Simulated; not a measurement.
# Simulated STM of Fe(110)-(rectangular two-atom cell)-Li, hollow site

What would an STM show on Fe(110)-(rectangular two-atom cell)-Li, hollow site at several biases?

Calculated with an electronic-structure code; plane-wave DFT, LDA, built-in PAW, in the first sound run; inputs show where later runs differ.

## 1. Set-up

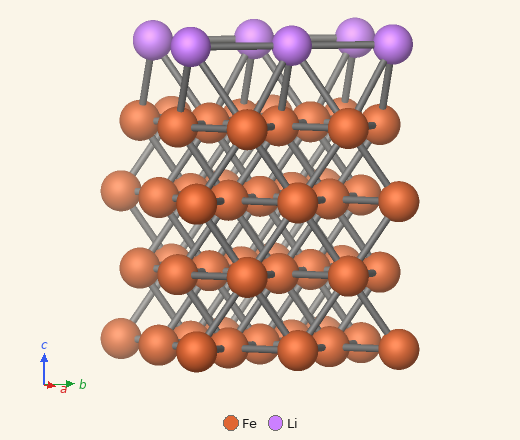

The cell as given, from the side, with the c axis up (iron orange, lithium purple). 2×2×1 cells are drawn. Some periodic images of atoms are drawn too.

The cell holds 9 atoms: 8 Fe and 1 Li. Its edges and angles: a = 4.059 Å, b = 2.870 Å, c = 25.352 Å, α = 90.0°, β = 90.0°, γ = 90.0°. Vacuum lies along c.

## 2. Relaxing the slab

The structure is relaxed first, because levels and dipoles at a surface follow the positions of the outer atoms.

input.yaml reads:

```yaml
crystal:
  lattice:
    - [4.058792924, 0.0, 0.0]
    - [0.0, 2.87, 0.0]
    - [0.0, 0.0, 25.3522628654]
  atoms:
    - { symbol: Fe, position: [0.0, 0.0, 0.3352757916], spin: 2.5 }
    - { symbol: Fe, position: [0.5, 0.5, 0.3352757916], spin: 2.5 }
    - { symbol: Fe, position: [0.0, 0.5, 0.4153237333], spin: 2.5 }
    - { symbol: Fe, position: [0.5, 0.0, 0.4153237333], spin: 2.5 }
    - { symbol: Fe, position: [0.0, 0.0, 0.4953716751], spin: 2.5 }
    - { symbol: Fe, position: [0.5, 0.5, 0.4953716751], spin: 2.5 }
    - { symbol: Fe, position: [0.0, 0.5, 0.5754196169], spin: 2.5 }
    - { symbol: Fe, position: [0.5, 0.0, 0.5754196169], spin: 2.5 }
    - { symbol: Li, position: [0.84, 0.0, 0.6647242084] }
magnetization:
  spin_polarized: true
kpoints:
  mp_grid: { grid: [7, 10, 1] }
hamiltonian:
  xc: lda
scf:
  occupations: { method: fermi_dirac, width: 0.1 }
  convergence: { dr2_threshold: 1.0e-08 }
efield:
  axis: 3
  dipole_correction: true
  ramp_position: 0.97
  ramp_width: 0.06
relax:
  f_tol: 0.015
  max_steps: 90
  constraints: [{ sites: [0, 1, 2, 3] }]
output:
  write_potential: true
  write_density: true
  volumetric_format: npy
```

The run is started by

```sh
> dft run input.yaml --threads 4 --pin off --max-ram 6144MiB --backend cpu --events-out ev --progress --plain --runs-dir out
```

Numbers of over 12 decimals in the logs are rounded to 6 here.

The program printed:

```text
Engine: dft, aarch64-unknown-linux-gnu
Pseudopotentials: kind: paw
Pseudopotential: Fe, paw, valence charge 16, recommended cutoff 420 eV (normal), Fe.paw
Pseudopotential: Li, paw, valence charge 3, recommended cutoff 420 eV (normal), Li.paw
Functional definition: SPW92
  exchange = slater_x
  correlation = pw_c
Crystal: 9 atoms, lattice volume = 295.322 Å³
Basis set: ecut = 420 eV, 5769 PW (Γ)
Bands: 91, of which v1, the nominal top of the filled ones, is band 66 counted from 1 (65 counted from 0)
Symmetry: 2 space group operations
k-points: 24 of 70 (time reversal used)
Non-local potential: Fe, projectors of the file, l = 0: 3, l = 1: 2, l = 2: 3, l = 3: 1
Non-local potential: Li, projectors of the file, l = 0: 3, l = 1: 2, l = 2: 1
PAW form: soft (Blöchl's): semilocal exchange-correlation on the pseudo side does not see the compensation charge
PAW frozen core: Fe, regenerated for the run's functional, and the local potential with it (the file was generated under x = pbe(κ = 0.804, μ = 0.219515), c = pbe(β = 0.066725))
PAW one-centre angular grid: Fe, 590 points (default); XC on 64 Gauss nodes
PAW one-centre angular grid: Li, 110 points (default); XC on 64 Gauss nodes
Initial density: superposition of atomic densities (neutral atoms: chi_scale 0, normalization atom)
Starting moments: Σ|m| = 20 μB on 8 of 9 sites
Initial wavefunctions: pseudopotential atomic-orbital guess
Functional: x = slater, c = lda
SCF iter   1: F=—  HF=-35556.776612 eV  |F-HF|=—  |Δ(HF+E_count)|=         —  Δρ=4.01e-2 (↑2.14e-2 ↓4.01e-2)  dr2=2.16e1  dr2_m=6.80e-1  M=18.800 μB ∫|m|=19.005 μB  β_m=1.00  ethr=3.10e-3  p=-0.000 e·Å  D=-6.02e-7 V/Å  ΔV_dip=0.00 eV  dr2_dipole=5.73e-2  V_vac-E_F(+/−)=7.88/7.88 eV  ⟨swp⟩=10.4  Hψ=22417  notcnv=0  defer=114
Mixer restart at iter 1: flushing history
efield: sawtooth ramp at fractional position 0.9700 (set: `efield.ramp_position`, or a place that a band, a saddle search or an elastic batch's reference lends), width 0.0600; the density the first Hamiltonian is built on has a dipole p = -0.000 e·Å; the dipole correction subtracts the counter field D = -6.02e-7 V/Å, which shifts the + side's vacuum level by +0.00 eV against the − side's; the planar-averaged density in the ramp window peaks in size at 4.1e-6 e/Å³
preconditioner: auto → LDOS  [metal: Δε(μ)=0.004 eV  Ē_g=6.364 eV  σ=0.100 eV  W_gap=0.01  n_scr=62 (ndim 8)  ℏωp=17.4 eV  f_vac=0.561  D(μ)=10.06/eV (n_scr^D=68)]
spin=Collinear: LDOS preconditioning applied to the charge; magnetization (m = ρ↑ − ρ↓) channel mixes plain (no charge-response kernel on spin).
SCF iter   2: F=—  HF=-35552.431907 eV  |F-HF|=—  |Δ(HF+E_count)|=    4.34e0  Δρ=1.20e-2 (↑1.20e-2 ↓8.16e-3)  dr2=2.38e0  dr2_m=1.63e-1  M=18.963 μB ∫|m|=19.423 μB  β_m=0.33  ethr=3.10e-3  p=0.177 e·Å  D=1.09e-1 V/Å  ΔV_dip=-2.75 eV  dr2_dipole=1.31e-2  V_vac-E_F(+/−)=3.99/6.74 eV  ⟨swp⟩=2.9  Hψ=8238  notcnv=0  defer=325
density mixer auto → msr1: a metal under ldos (density of states about μ 2.81 of a free-electron gas's, 62 screened modes)
SCF iter   3: F=—  HF=-35554.541776 eV  |F-HF|=—  |Δ(HF+E_count)|=    2.11e0  Δρ=5.40e-3 (↑5.40e-3 ↓4.93e-3)  dr2=7.95e-1  dr2_m=4.10e-2  M=18.922 μB ∫|m|=19.405 μB  β_m=0.40  ethr=1.82e-3  p=0.227 e·Å  D=1.39e-1 V/Å  ΔV_dip=-3.53 eV  dr2_dipole=5.42e-1  V_vac-E_F(+/−)=2.59/6.12 eV  ⟨swp⟩=3.3  Hψ=6532  notcnv=0  defer=285
SCF iter   4: F=—  HF=-35555.613191 eV  |F-HF|=—  |Δ(HF+E_count)|=    1.07e0  Δρ=4.14e-3 (↑4.14e-3 ↓3.76e-3)  dr2=4.16e-1  dr2_m=2.80e-2  M=18.998 μB ∫|m|=19.484 μB  β_m=0.65  ethr=6.07e-4  p=0.204 e·Å  D=1.25e-1 V/Å  ΔV_dip=-3.17 eV  dr2_dipole=2.68e-1  V_vac-E_F(+/−)=2.60/5.77 eV  ⟨swp⟩=2.1  Hψ=5801  notcnv=0  defer=284
SCF iter   5: F=—  HF=-35556.550504 eV  |F-HF|=—  |Δ(HF+E_count)|=   9.37e-1  Δρ=3.52e-3 (↑3.52e-3 ↓1.43e-3)  dr2=6.98e-2  dr2_m=1.34e-2  M=19.213 μB ∫|m|=19.706 μB  β_m=0.83  ethr=3.18e-4  p=0.146 e·Å  D=8.92e-2 V/Å  ΔV_dip=-2.26 eV  dr2_dipole=1.91e-2  V_vac-E_F(+/−)=3.03/5.29 eV  ⟨swp⟩=2.5  Hψ=6752  notcnv=0  defer=284
SCF iter   6: F=—  HF=-35556.620580 eV  |F-HF|=—  |Δ(HF+E_count)|=         —  Δρ=3.45e-3 (↑3.45e-3 ↓2.76e-3)  dr2=3.24e-2  dr2_m=2.15e-2  M=19.480 μB ∫|m|=19.989 μB  β_m=0.83  ethr=5.33e-5  p=0.157 e·Å  D=9.60e-2 V/Å  ΔV_dip=-2.43 eV  dr2_dipole=5.53e-3  V_vac-E_F(+/−)=2.72/5.15 eV  ⟨swp⟩=2.6  Hψ=7759  notcnv=0  defer=283
SCF iter   7: F=—  HF=-35556.615177 eV  |F-HF|=—  |Δ(HF+E_count)|=   5.40e-3  Δρ=1.74e-3 (↑1.74e-3 ↓9.20e-4)  dr2=2.50e-2  dr2_m=1.04e-3  M=19.485 μB ∫|m|=20.002 μB  β_m=0.77  ethr=2.48e-5  p=0.159 e·Å  D=9.72e-2 V/Å  ΔV_dip=-2.47 eV  dr2_dipole=3.85e-3  V_vac-E_F(+/−)=2.57/5.04 eV  ⟨swp⟩=2.5  Hψ=8572  notcnv=0  defer=283
SCF iter   8: F=—  HF=-35556.613144 eV  |F-HF|=—  |Δ(HF+E_count)|=   2.03e-3  Δρ=1.00e-3 (↑1.00e-3 ↓4.85e-4)  dr2=1.26e-2  dr2_m=3.07e-4  M=19.495 μB ∫|m|=20.015 μB  β_m=0.69  ethr=1.91e-5  p=0.155 e·Å  D=9.49e-2 V/Å  ΔV_dip=-2.41 eV  dr2_dipole=5.13e-3  V_vac-E_F(+/−)=2.64/5.05 eV  ⟨swp⟩=2.1  Hψ=6666  notcnv=0  defer=284
SCF iter   9: F=—  HF=-35556.612632 eV  |F-HF|=—  |Δ(HF+E_count)|=   5.12e-4  Δρ=3.00e-4 (↑3.00e-4 ↓2.32e-4)  dr2=1.16e-3  dr2_m=4.25e-5  M=19.509 μB ∫|m|=20.029 μB  β_m=0.81  ethr=9.62e-6  p=0.152 e·Å  D=9.31e-2 V/Å  ΔV_dip=-2.36 eV  dr2_dipole=2.58e-4  V_vac-E_F(+/−)=2.69/5.05 eV  ⟨swp⟩=2.1  Hψ=5503  notcnv=0  defer=282
SCF iter  10: F=—  HF=-35556.613413 eV  |F-HF|=—  |Δ(HF+E_count)|=   7.81e-4  Δρ=3.26e-4 (↑3.26e-4 ↓1.57e-4)  dr2=6.81e-4  dr2_m=3.34e-5  M=19.516 μB ∫|m|=20.037 μB  β_m=0.61  ethr=8.84e-7  p=0.150 e·Å  D=9.21e-2 V/Å  ΔV_dip=-2.34 eV  dr2_dipole=9.11e-6  V_vac-E_F(+/−)=2.73/5.07 eV  ⟨swp⟩=3.2  Hψ=8509  notcnv=0  defer=282
SCF iter  11: F=—  HF=-35556.613232 eV  |F-HF|=—  |Δ(HF+E_count)|=   1.80e-4  Δρ=8.13e-5 (↑8.13e-5 ↓6.23e-5)  dr2=9.63e-5  dr2_m=4.43e-6  M=19.512 μB ∫|m|=20.034 μB  β_m=0.57  ethr=5.20e-7  p=0.151 e·Å  D=9.22e-2 V/Å  ΔV_dip=-2.34 eV  dr2_dipole=2.10e-5  V_vac-E_F(+/−)=2.73/5.07 eV  ⟨swp⟩=2.1  Hψ=6073  notcnv=0  defer=283
SCF iter  12: F=—  HF=-35556.613221 eV  |F-HF|=—  |Δ(HF+E_count)|=   1.12e-5  Δρ=2.40e-5 (↑2.22e-5 ↓2.40e-5)  dr2=5.97e-6  dr2_m=9.62e-7  M=19.513 μB ∫|m|=20.035 μB  β_m=0.76  ethr=7.35e-8  p=0.151 e·Å  D=9.23e-2 V/Å  ΔV_dip=-2.34 eV  dr2_dipole=3.07e-9  V_vac-E_F(+/−)=2.73/5.07 eV  ⟨swp⟩=2.0  Hψ=5747  notcnv=0  defer=282
[...]
spin=Collinear: LDOS preconditioning applied to the charge; magnetization (m = ρ↑ − ρ↓) channel mixes plain (no charge-response kernel on spin).
SCF iter   2: F=—  HF=-35557.027524 eV  |F-HF|=—  |Δ(HF+E_count)|=   5.76e-5  Δρ=1.29e-4 (↑1.28e-4 ↓1.29e-4)  dr2=2.13e-4  dr2_m=5.91e-7  M=18.192 μB ∫|m|=18.679 μB  β_m=0.40  ethr=3.56e-7  p=0.161 e·Å  D=9.86e-2 V/Å  ΔV_dip=-2.50 eV  dr2_dipole=3.08e-5  V_vac-E_F(+/−)=2.56/5.06 eV  ⟨swp⟩=2.0  Hψ=6521  notcnv=0  defer=270
density mixer auto → msr1: a metal under ldos (density of states about μ 2.87 of a free-electron gas's, 62 screened modes)
SCF iter   3: F=—  HF=-35557.027510 eV  |F-HF|=—  |Δ(HF+E_count)|=   1.40e-5  Δρ=7.62e-5 (↑7.58e-5 ↓7.62e-5)  dr2=6.43e-5  dr2_m=3.88e-7  M=18.191 μB ∫|m|=18.678 μB  β_m=0.62  ethr=1.63e-7  p=0.161 e·Å  D=9.86e-2 V/Å  ΔV_dip=-2.50 eV  dr2_dipole=9.29e-6  V_vac-E_F(+/−)=2.56/5.06 eV  ⟨swp⟩=1.7  Hψ=4593  notcnv=0  defer=270
SCF iter   4: F=—  HF=-35557.027523 eV  |F-HF|=—  |Δ(HF+E_count)|=   1.23e-5  Δρ=2.32e-5 (↑2.32e-5 ↓1.71e-5)  dr2=4.51e-6  dr2_m=2.54e-7  M=18.191 μB ∫|m|=18.679 μB  β_m=0.66  ethr=4.91e-8  p=0.161 e·Å  D=9.85e-2 V/Å  ΔV_dip=-2.50 eV  dr2_dipole=5.21e-7  V_vac-E_F(+/−)=2.56/5.06 eV  ⟨swp⟩=2.0  Hψ=6070  notcnv=0  defer=270
SCF iter   5: F=—  HF=-35557.027525 eV  |F-HF|=—  |Δ(HF+E_count)|=   2.67e-6  Δρ=2.23e-5 (↑2.23e-5 ↓9.27e-6)  dr2=1.92e-6  dr2_m=2.71e-7  M=18.190 μB ∫|m|=18.678 μB  β_m=0.58  ethr=3.44e-9  p=0.161 e·Å  D=9.85e-2 V/Å  ΔV_dip=-2.50 eV  dr2_dipole=1.20e-7  V_vac-E_F(+/−)=2.56/5.06 eV  ⟨swp⟩=2.9  Hψ=8102  notcnv=0  defer=270
SCF iter   6: F=—  HF=-35557.027526 eV  |F-HF|=—  |Δ(HF+E_count)|=   2.20e-7  Δρ=5.88e-6 (↑5.88e-6 ↓3.40e-6)  dr2=1.49e-7  dr2_m=3.58e-8  M=18.191 μB ∫|m|=18.678 μB  β_m=0.61  ethr=1.47e-9  p=0.161 e·Å  D=9.85e-2 V/Å  ΔV_dip=-2.50 eV  dr2_dipole=1.48e-8  V_vac-E_F(+/−)=2.56/5.06 eV  ⟨swp⟩=2.5  Hψ=7375  notcnv=0  defer=270
SCF iter   7: F=—  HF=-35557.027526 eV  |F-HF|=—  |Δ(HF+E_count)|=   1.49e-7  Δρ=1.85e-6 (↑1.83e-6 ↓1.85e-6)  dr2=9.67e-8  dr2_m=3.24e-9  M=18.191 μB ∫|m|=18.678 μB  β_m=0.61  ethr=1.14e-10  p=0.161 e·Å  D=9.86e-2 V/Å  ΔV_dip=-2.50 eV  dr2_dipole=1.84e-8  V_vac-E_F(+/−)=2.56/5.06 eV  ⟨swp⟩=2.3  Hψ=6483  notcnv=0  defer=270
SCF iter   8: F=—  HF=-35557.027526 eV  |F-HF|=—  |Δ(HF+E_count)|=   2.11e-8  Δρ=1.12e-6 (↑1.07e-6 ↓1.12e-6)  dr2=3.55e-8  dr2_m=2.10e-9  M=18.191 μB ∫|m|=18.678 μB  β_m=0.69  ethr=7.38e-11  p=0.161 e·Å  D=9.86e-2 V/Å  ΔV_dip=-2.50 eV  dr2_dipole=1.77e-8  V_vac-E_F(+/−)=2.56/5.06 eV  ⟨swp⟩=2.1  Hψ=5872  notcnv=0  defer=270
SCF iter   9: F=—  HF=-35557.027526 eV  |F-HF|=—  |Δ(HF+E_count)|=   8.42e-9  Δρ=1.20e-6 (↑1.20e-6 ↓6.36e-7)  dr2=9.83e-9  dr2_m=1.72e-9  M=18.191 μB ∫|m|=18.678 μB  β_m=0.73  ethr=2.71e-11  p=0.161 e·Å  D=9.86e-2 V/Å  ΔV_dip=-2.50 eV  dr2_dipole=1.71e-9  V_vac-E_F(+/−)=2.56/5.06 eV  ⟨swp⟩=2.1  Hψ=5746  notcnv=0  defer=270
SCF iter  10: F=-35557.027526 eV  HF=-35557.027526 eV  |F-HF|=3.13e-9  |Δ(HF+E_count)|=   1.29e-9  Δρ=6.87e-7 (↑6.87e-7 ↓5.97e-7)  dr2=3.69e-9  dr2_m=1.93e-10  M=18.191 μB ∫|m|=18.678 μB  ethr=7.50e-12  p=0.161 e·Å  D=9.86e-2 V/Å  ΔV_dip=-2.50 eV  dr2_dipole=3.46e-11  V_vac-E_F(+/−)=2.56/5.06 eV  ⟨swp⟩=6.8  Hψ=25887  notcnv=0
SCF 9 converged in 10 iterations: F = -35557.027526 eV  dr2 = 3.69e-9
relax step   9: F+E_penalty+E_count = -35557.02752589 eV  Δ(F+E_penalty+E_count) = -2.825e-4 eV  max|allowed force component| = 5.652e-3 eV/Å  Δτ_max = 0.0421 Å  (10 SCF iters, accepted)
NSCF: frozen V_eff on 24 k-points
the band table was solved once a step of the walk had ended and its energy, with any forces and stress, was formed, with the checks that follow a solve (23267 applications of the Hamiltonian). They found nothing against the state; the energy, forces and stress were not computed again (output.eigenvalues in the input reference)
WARN: The output density's exchange-correlation potential varies sharply where the density is thin. Do not read a vacuum level from v_tot or v_xc, or from such a field of the output density. On a cell that repeats whose density bears no net charge and no dipole along the vacuum's axis use v_es (v_loc + v_h of the components); under efield.dipole_correction with no amplitude use v_es + v_field, which holds any externa [...]
SCF converged after 10 iterations
Magnetization: 18.1909 μB (74.5954 up, 56.4046 down)
Absolute magnetization: 18.6785 μB (∫|ρ↑−ρ↓|, with the PAW one-centre terms)
Spin contamination: 0.2739 ħ² per cell (⟨S²⟩ above its minimum at these occupations)
Per-site moments (μB) at R_I (Å): [(2.560431, 1.025266), (2.563899, 1.025266), (2.183753, 0.971030), (2.213819, 0.981257), (1.975633, 0.947179), (2.083274, 0.979853), (2.040095, 0.947179), (2.360448, 0.979853), (-0.015270, 1.030862)]
Free energy (F): -35557.027526 eV
Harris-Foulkes:  -35557.027526 eV  (|F-HF|=3.13e-9)
Internal energy: -35556.683560 eV  (E = F + TS)
E sigma→0 (E₀):  -35556.855543 eV
Entropy (-TS):   -0.343966 eV (-38.218 meV/atom)
Fermi energy:    3.404987 eV
Dipole field:    D = 0.098559 V/Å  (p = 0.160853 e·Å, saw-weighted, corrected)
Work function:   Φ+ = 2.5592 eV   Φ− = 5.0579 eV
Levels:          The Fermi level and band energies are counted from a zero that moves with the ramp; work functions are not
--- Per-component energies (eV) ---
  E_band       = -3681.996777
  E_kinetic    = 2826.549511
  E_local      = -287004.145510  (includes V_loc(G=0)·N_el)
  E_nonlocal   = 1757.610120
  E_hartree    = 141176.886707
  E_xc         = -941.517959
  E_vxc        = -1218.545146  (∫ρ·V_xc dr)
  E_paw        = -10470.388871  (= ΣΔE_a)
  E_vpaw       = -2412.017298  (= ΣTr[D̂ρ^β])
  E_aug_tail   = 0.006376  (compensation charges beyond the density's cutoff)
  E_efield     = 0.007927  (sawtooth field / dipole correction)
  E_vefield    = 14.765746  (∫n·V_field dr)
  E_ewald      = 117095.095854
  E_core_change = 3.212285  (= ΣΔE_core)
  E_smearing   = -0.343966  (= −TS)
  E_closure    = -0.000000  (closes the sum)
  Σ components = -35557.027526   (vs F -35557.027526, Δ=0.00e0)
--- Forces (eV/Å), atoms counted from 1 ---
  atom   1  Fe     0.00003977     0.00000000     0.91615579
  atom   2  Fe     0.00005148     0.00000000     0.87274601
  atom   3  Fe    -0.00064444     0.00000000    -1.00238750
  atom   4  Fe    -0.00058827     0.00000000    -0.79144187
  atom   5  Fe    -0.00025050     0.00000000    -0.00072668
  atom   6  Fe     0.00111510     0.00000000     0.00197697
  atom   7  Fe    -0.00249886     0.00000000     0.00565208
  atom   8  Fe     0.00359822     0.00000000    -0.00027153
  atom   9  Li    -0.00082604     0.00000000    -0.00159341
  max |Σ_I F_I| component: 1.10e-4 eV/Å
--- Band table (eV; the first three rows and the last of 48) ---
  k-point 0 ↑: bands = [... 62 lower, 2.3589, 2.3961, 2.4094, 2.4491, 2.4641, 2.5133, 2.6557, 2.6817, ... 21 higher]
  k-point 1 ↑: bands = [... 62 lower, 2.3451, 2.3640, 2.4134, 2.4449, 2.4494, 2.5222, 2.5745, 2.7343, ... 21 higher]
  k-point 2 ↑: bands = [... 62 lower, 2.2921, 2.3246, 2.3546, 2.4380, 2.4604, 2.4811, 2.5547, 2.6421, ... 21 higher]
  k-point 23 ↓: bands = [... 62 lower, 4.6121, 4.6315, 4.7723, 4.7995, 4.8177, 5.0617, 5.0829, 5.1245, ... 21 higher]
--- Relaxed structure (9 steps of the walk, 8 accepted, 0 SCFs on fresh bases) ---
  F+E_penalty+E_count = -35557.02752589 eV   max|allowed force component| = 5.652e-3 eV/Å
  atoms:
    - { symbol: Fe, position: [0.0, 0.0, 0.3352757916] }
    - { symbol: Fe, position: [0.5, 0.5, 0.3352757916] }
    - { symbol: Fe, position: [0.0, 0.5, 0.4153237333] }
    - { symbol: Fe, position: [0.5, 0.0, 0.4153237333] }
    - { symbol: Fe, position: [-7.929174590411266e-5, 0.0, 0.488929] }
    - { symbol: Fe, position: [0.499908, 0.5, 0.490159] }
    - { symbol: Fe, position: [-5.7875699882715135e-5, 0.5, 0.559635] }
    - { symbol: Fe, position: [0.499798, 0.0, 0.564825] }
    - { symbol: Li, position: [1.000284, 0.0, 0.640337] }
```

Wall time 8.3 min (4 threads of Arm Neoverse V1, shared host); peak memory 1.4 GiB.

Relaxation path:

| step | energy less that of the first step (eV) | largest force component (eV/Å) |
| --- | --- | --- |
| 1 | 0.0000 | 0.6264 |
| 2 | -0.1714 | 0.5776 |
| 3 | -0.3299 | 0.2546 |
| 4 | -0.3849 | 0.0995 |
| 5 | -0.4054 | 0.0644 |
| 6 | -0.4136 | 0.0211 |
| 7 | -0.4125 | 0.0881 |
| 8 | -0.4140 | 0.0128 |
| 9 | -0.4143 | 0.0057 |

Relaxation step 7 was tried and not accepted.

The run keeps the 2 symmetry operations that it works with, so distortions that break them were not tested.

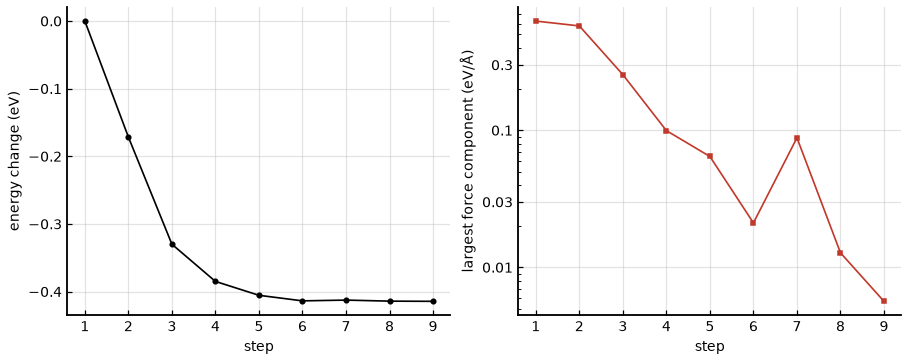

Energy and largest force along the relaxation.

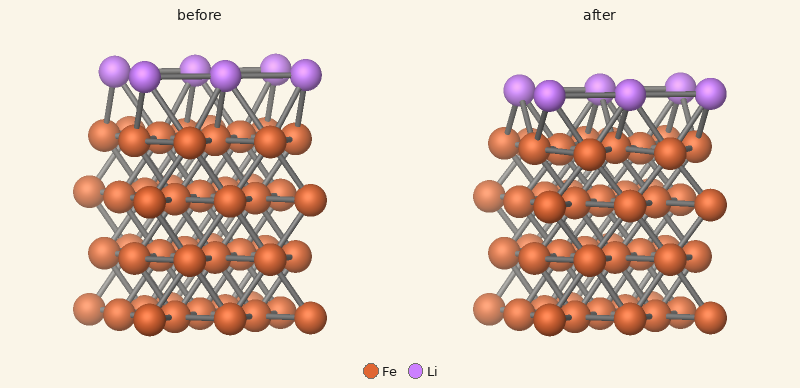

Before and after, at one scale.

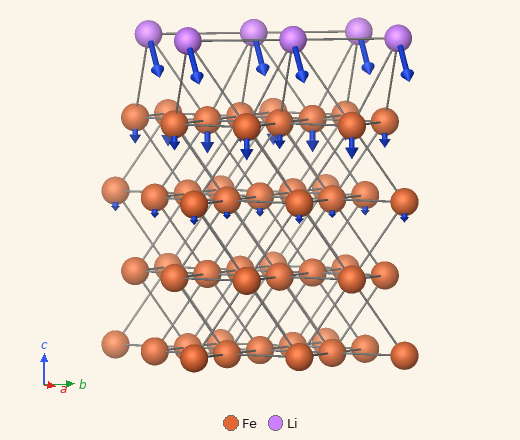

Displacements in the relaxation, exaggerated; the longest in the cell stands for 0.90 Å. 2×2×1 cells are drawn. Some periodic images of atoms are drawn too.

The atoms that moved most (Å):

| atom | dx | dy | dz | length |
| --- | --- | --- | --- | --- |
| Li9 | 0.651 | 0.000 | -0.618 | 0.897 |
| Fe7 | 0.000 | 0.000 | -0.400 | 0.400 |
| Fe8 | -0.001 | 0.000 | -0.269 | 0.269 |
| Fe5 | 0.000 | 0.000 | -0.163 | 0.163 |
| Fe6 | 0.000 | 0.000 | -0.132 | 0.132 |

This step gave:

```
energy at zero smearing        : -35556.8555 eV
total moment                   : 18.19 μB
work function, upper face      : 2.559 eV
work function, lower face      : 5.058 eV
dipole along the normal        : 0.1609 e·Å
step between the vacuum levels : -2.499 eV
```

Site moment by atom:

| atom | site moment (μB) |
| --- | --- |
| Fe1 | 2.56 |
| Fe2 | 2.56 |
| Fe3 | 2.18 |
| Fe4 | 2.21 |
| Fe5 | 1.98 |
| Fe6 | 2.08 |
| Fe7 | 2.04 |
| Fe8 | 2.36 |
| Li9 | -0.02 |

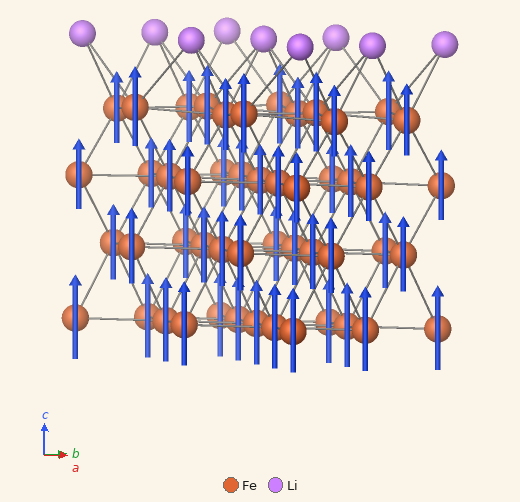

Site moment as arrows, the longest 2.56 μB. Up and down stand for the sign. Arrows give size and sign along the axis of quantisation, drawn up and down the page. 2×2×1 cells are drawn. Some periodic images of atoms are drawn too.

The relaxation took 9 steps and lowered the energy by 0.41 eV; the largest force on the free atoms ends at 0.0057 eV/Å.

The work function of the upper face is 2.56 eV.

(Part 1 of 4 ends here.)

[Logs are printed without paths, hosts, clocks, repeated set-up lines and the standing remarks that a program may print on its own settings, such as how far it seeks lower states.]

[Hosts, paths, dates, database ids (printed as entryN), source tags and the programs' standing remarks are cut or masked in the printed files.]
